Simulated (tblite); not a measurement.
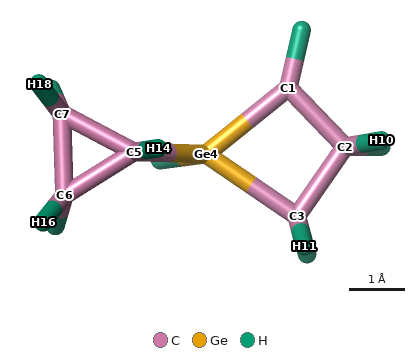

Fig. 1: The structure as given in the input (stick view, seen at a tilt; atoms are numbered from 1 in the order of the input). Sticks mark near contacts.

# Frequency calculation, with input and output: C$_{6}$H$_{11}$Ge

System: C$_{6}$H$_{11}$Ge, multiplicity 2.
Method: GFN2-xTB harmonic vibrations, gas phase (tblite 0.8.0).

It belongs to a series of runs on one base structure; here: H removed from sp3 C.

### The program's output
```
mode    cm-1     km/mol
  1      34.4      0.03
  2      59.1      0.02
  3      99.1      0.17
  4     138.3      3.03
  5     222.2      1.85
  6     260.9      4.29
  7     314.2     42.35
  8     424.9     11.96
  9     502.7     68.86
 10     529.3     71.12
 11     592.8     72.30
 12     640.3     74.42
 13     688.4     63.20
 14     754.7      6.96
 15     806.5      3.05
 16     821.8     25.02
 17     832.4      7.13
 18     958.9      1.11
 19     961.4      2.98
 20     981.7     14.54
 21    1010.2     29.85
 22    1021.4      2.11
 23    1044.0      1.23
 24    1064.6      1.56
 25    1069.1      0.30
 26    1104.3      0.31
 27    1127.8      6.69
 28    1152.9      0.05
 29    1161.2      1.75
 30    1191.0     11.27
 31    1213.4     10.90
 32    1263.1      0.79
 33    1320.6      5.77
 34    1438.1      0.17
 35    1443.5      5.74
 36    1464.1      3.21
 37    1481.2      0.31
 38    1774.6    482.51
 39    2868.6     25.82
 40    2911.7     56.20
 41    2992.3     47.03
 42    3003.8     40.48
 43    3025.4     33.62
 44    3059.1     17.30
 45    3064.2     25.01
 46    3068.4     70.68
 47    3076.2     25.17
 48    3089.3     73.21
```

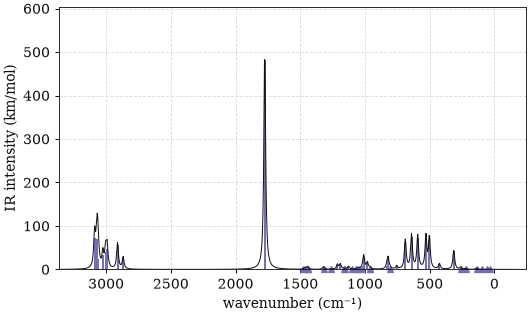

Fig. 2: Harmonic infrared spectrum, unscaled: sticks (degenerate modes added up, dark ones marked on the axis) with a Lorentzian envelope of 16 cm⁻¹ full width, scaled to the tallest stick. 48 modes from 34 to 3089 cm⁻¹, none imaginary. The strongest line is at 1775 cm⁻¹ (483 km/mol).

This output came from the following input.

### The input
```
{"job": {"kind": "ir", "xc": "GFN2-xTB", "basis": "xTB"}, "charge": 0, "multiplicity": 2}
C      1.603130     1.433011    -0.325066
C      2.676379     0.435076    -0.055453
C      1.958548    -0.885894    -0.401236
Ge     0.298518     0.133247    -0.893018
C     -1.388537    -0.125355     0.109501
C     -2.467748    -0.977372    -0.489059
C     -2.650260     0.499471    -0.406734
H      1.721304     2.488085    -0.142310
H      3.560906     0.604362    -0.680158
H      3.031092     0.469334     0.980900
H      1.867375    -1.546437     0.458306
H      2.452865    -1.440034    -1.195354
H     -0.098551     0.146580    -2.371145
H     -1.279547    -0.170850     1.185897
H     -2.292346    -1.409227    -1.464791
H     -3.046550    -1.609950     0.167783
H     -2.599034     1.065077    -1.326750
H     -3.356305     0.897193     0.307510
```

The first line tells a small driver script what to run in tblite; the rest is the geometry in Å.

Run as:
```bash
OMP_NUM_THREADS=1 python <driver script> task.json out
```

### Results in brief

| quantity | value |
| --- | --- |
| outcome | converged |
| total energy | −550.4338 eV |
| zero-point energy | 90.2470 kcal/mol |
| hardware | 1 CPU thread, shared host |
| wall time | 0.56 s |
| peak memory | 0.18 GiB |

Hardware: one thread of Arm Neoverse V2. The machine was shared with other jobs.
